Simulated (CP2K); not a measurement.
# C3H6F2 (2,2-difluoropropane): PM6

Aim: the energy difference between two shapes of C3H6F2 (2,2-difluoropropane) at PM6, from 2 runs. 

The results are computed with CP2K 2026.2.

2 further runs of the same task are left out: 1 that didn't finish, 1 set aside as unsound or not needed.

### 1 The structure to begin with

The species is C3H6F2 (11 atoms), meant as a singlet with charge 0. As SMILES, `CC(C)(F)F`. The shape is that of a GFN2-xTB optimisation.

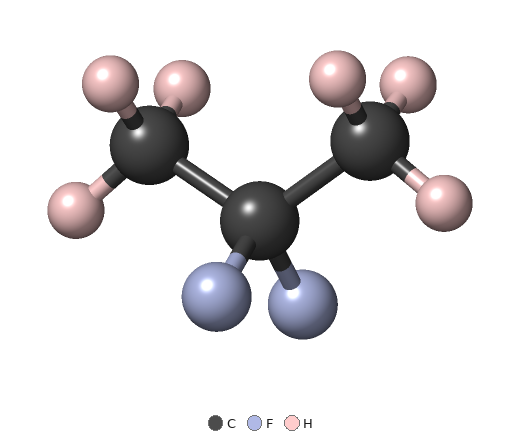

Viewed from a chosen angle; carbon dark grey, fluorine light blue, hydrogen pink.

### 2 The energy at PM6

molecule.xyz

```xyz
11

C     -1.165710     0.441910     0.394320
C      0.150040     0.382370    -0.361030
C      1.016620    -0.821600    -0.037360
F     -0.098100     0.413910    -1.707330
F      0.860960     1.528750    -0.122290
H     -1.713730     1.332460     0.095300
H     -0.970940     0.483980     1.461720
H     -1.758890    -0.437770     0.163100
H      1.276680    -0.809480     1.016960
H      1.926880    -0.780880    -0.630780
H      0.476200    -1.733650    -0.272610
```

run.inp

```
&GLOBAL
    PROJECT_NAME run
    RUN_TYPE ENERGY
    PRINT_LEVEL MEDIUM
&END
&FORCE_EVAL
    METHOD Quickstep
    &DFT
        &QS
            METHOD PM6
            EPS_DEFAULT 1.0E-10
            &SE
                &COULOMB
                    CUTOFF [angstrom] 50
                    RC_RANGE [angstrom] 0
                &END
                &EXCHANGE
                    CUTOFF [angstrom] 50
                    RC_RANGE [angstrom] 0
                &END
            &END
        &END
        &POISSON
            PERIODIC NONE
            POISSON_SOLVER ANALYTIC
        &END
        &SCF
            SCF_GUESS ATOMIC
            EPS_SCF 1.0E-06
            MAX_SCF 80
            &DIAGONALIZATION
                ALGORITHM STANDARD
            &END
            &MIXING
                METHOD DIRECT_P_MIXING
                ALPHA 0.4
            &END
        &END
        ! extra output
        &PRINT
            &MOMENTS
                PERIODIC F
                REFERENCE COM
                MAX_MOMENT 1
            &END
            &MO ON
                ENERGIES T
                OCCUPATION_NUMBERS T
                NDIGITS 6
                &EACH
                    QS_SCF 0
                &END
                ADD_LAST NUMERIC
            &END
            &HIRSHFELD OFF
            &END
        &END
    &END
    &SUBSYS
        &CELL
            ABC 15.7 15.3 15.2
            PERIODIC NONE
        &END
        &TOPOLOGY
            COORD_FILE_NAME molecule.xyz
            COORD_FILE_FORMAT XYZ
            &CENTER_COORDINATES
            &END
        &END
    &END
&END
```

Command:

```sh
OMP_NUM_THREADS=1 cp2k.psmp run.inp > run.out
```

The program printed:

```text
CP2K| version string:                                       CP2K version 2026.2
[...]
 GLOBAL| Method name                                                        CP2K
[...]
 GLOBAL| Run type                                                         ENERGY
[...]
                             - Atoms:                                         11
[...]
                             - Spherical basis functions:                     26
[...]
 Number of electrons:                                                         32
[...]
     1 P_Mix/Diag. 0.40E+00    0.0     0.78724980       -44.1409328895 -4.41E+01
[...]
    18 DIIS/Diag.  0.26E-06    0.0     0.00000032       -51.1677181844 -1.24E-11
  *** SCF run converged in    18 steps ***
  Core-core repulsion energy [eV]:                           2712.16705271333331
  Core Hamiltonian energy [eV]:                             -2306.83475307868957
  Two-electron integral energy [eV]:                        -3595.35344042804172
  Electronic energy [eV]:                                   -4104.51147329271043
  Total energy [eV]:                                        -1392.34442057937690
  Atomic reference energy [eV]:                              1386.82756356781169
  Heat of formation [kcal/mol]:                              -127.22175507670221
[...]
 SE_DIPOLE| Moment [Debye]          0.67773763       1.72485443      -1.62423971
 SE_DIPOLE| Derivative [a.u.]       0.00000000       0.00000000       0.00000000
 ENERGY| Total FORCE_EVAL ( QS ) energy [hartree]            -51.167718184384299
[...]
```

Run time: 0.44 s. Hardware: 1 thread of Arm Neoverse N1, shared host; peak memory 0.14 GiB.

### 3 The distorted shape at the same level

molecule.xyz

```xyz
11

C     -1.183757     0.439892     0.414793
C      0.171106     0.380005    -0.369049
C      1.003003    -0.791862    -0.060915
F     -0.114105     0.406299    -1.700874
F      0.860038     1.557898    -0.097472
H     -1.728350     1.353976     0.080564
H     -0.973863     0.487964     1.459562
H     -1.754278    -0.437427     0.169782
H      1.269987    -0.810930     1.013969
H      1.929601    -0.764574    -0.650328
H      0.474999    -1.715689    -0.257812
```

qs.inp

```
&GLOBAL
   PROJECT_NAME qs
   RUN_TYPE ENERGY
   PRINT_LEVEL MEDIUM
&END GLOBAL

&FORCE_EVAL
   METHOD QS
   &DFT
      ! Quickstep
      &QS
         METHOD PM6
         EPS_DEFAULT 1.0E-10
         &SE
            &COULOMB
               CUTOFF [angstrom] 50
               RC_RANGE [angstrom] 0
            &END COULOMB
            &EXCHANGE
               CUTOFF [angstrom] 50
               RC_RANGE [angstrom] 0
            &END EXCHANGE
         &END SE
      &END QS
      &POISSON
         PERIODIC NONE
         POISSON_SOLVER ANALYTIC
      &END POISSON
      &SCF
         SCF_GUESS ATOMIC
         EPS_SCF 1.0E-06
         MAX_SCF 80
         &DIAGONALIZATION
            ALGORITHM STANDARD
         &END DIAGONALIZATION
         &MIXING
            METHOD DIRECT_P_MIXING
            ALPHA 0.4
         &END MIXING
      &END SCF
      &PRINT
         &MOMENTS
            PERIODIC F
            REFERENCE COM
            MAX_MOMENT 1
         &END MOMENTS
         &MO ON
            ENERGIES T
            OCCUPATION_NUMBERS T
            NDIGITS 6
            &EACH
               QS_SCF 0
            &END EACH
            ADD_LAST NUMERIC
         &END MO
         &HIRSHFELD OFF
         &END HIRSHFELD
      &END PRINT
   &END DFT
   &SUBSYS
      &CELL
         ABC 15.7 15.3 15.2
         PERIODIC NONE
      &END CELL
      &TOPOLOGY
         COORD_FILE_NAME molecule.xyz
         COORD_FILE_FORMAT XYZ
         &CENTER_COORDINATES
         &END CENTER_COORDINATES
      &END TOPOLOGY
   &END SUBSYS
&END FORCE_EVAL
```

Command:

```sh
OMP_NUM_THREADS=1 cp2k.psmp qs.inp > qs.out
```

The program printed:

```text
CP2K| version string:                                       CP2K version 2026.2
[...]
 GLOBAL| Method name                                                        CP2K
[...]
 GLOBAL| Run type                                                         ENERGY
[...]
                             - Atoms:                                         11
[...]
                             - Spherical basis functions:                     26
[...]
 Number of electrons:                                                         32
[...]
     1 P_Mix/Diag. 0.40E+00    0.0     0.78411613       -44.1594443954 -4.42E+01
[...]
    18 DIIS/Diag.  0.44E-06    0.0     0.00000049       -51.1630692988 -1.87E-11
  *** SCF run converged in    18 steps ***
  Core-core repulsion energy [eV]:                           2705.77168191441433
  Core Hamiltonian energy [eV]:                             -2306.46820073726985
  Two-electron integral energy [eV]:                        -3583.04279829345614
  Electronic energy [eV]:                                   -4097.98959988399747
  Total energy [eV]:                                        -1392.21791796958382
  Atomic reference energy [eV]:                              1386.82756356781169
  Heat of formation [kcal/mol]:                              -124.30453536157573
[...]
 SE_DIPOLE| Moment [Debye]          0.47167991       1.85441781      -1.51334796
 SE_DIPOLE| Derivative [a.u.]       0.00000000       0.00000000       0.00000000
 ENERGY| Total FORCE_EVAL ( QS ) energy [hartree]            -51.163069298812729
[...]
```

It took 0.46 s on 1 thread of Arm Neoverse N1, shared host; peak memory 0.14 GiB.

### 4 Results

Level: PM6.

| quantity | value |
| --- | --- |
| first shape: total energy | -51.16772 Eh |
| first shape: dipole moment | 2.46 D |
| first shape: HOMO energy | -12.63 eV |
| first shape: heat of formation | -127.2 kcal/mol |
| distorted shape: total energy | -51.16307 Eh |
| distorted shape: dipole moment | 2.44 D |
| distorted shape: HOMO energy | -12.51 eV |
| distorted shape: heat of formation | -124.3 kcal/mol |
| energy change with the atoms displaced | 0.127 eV |

With the atoms displaced the energy rises by 0.13 eV (2.9 kcal/mol). The first shape isn't relaxed at this level, so the change isn't measured from a minimum.
